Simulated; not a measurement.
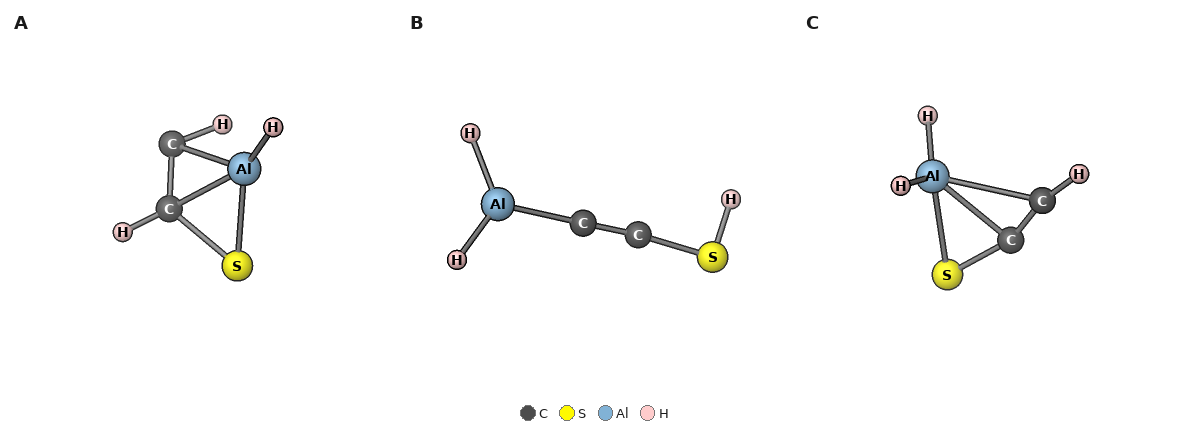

3 stationary structures of one formula. Geometries: PBE0-D4/def2-TZVP. Electronic energies: RHF-CCSD(T) (frozen core)/def2-TZVPP, without zero-point energy. No frequency run is at hand to confirm each as a minimum. Each is one conformer, not always the lowest.

> Which structure is the most stable?

C is lowest (Cs); B lies 15.8 kcal/mol above it, A lies 26.5 kcal/mol above it (C1).

Timing: 3 timed runs behind this (CCSD(T)/def2-TZVPP; inputs of 7 atoms) took 29 to 32 s of wall time each, on 2 threads of Arm Neoverse V2. The hosts were shared, so the times are rough. The program was a development build.
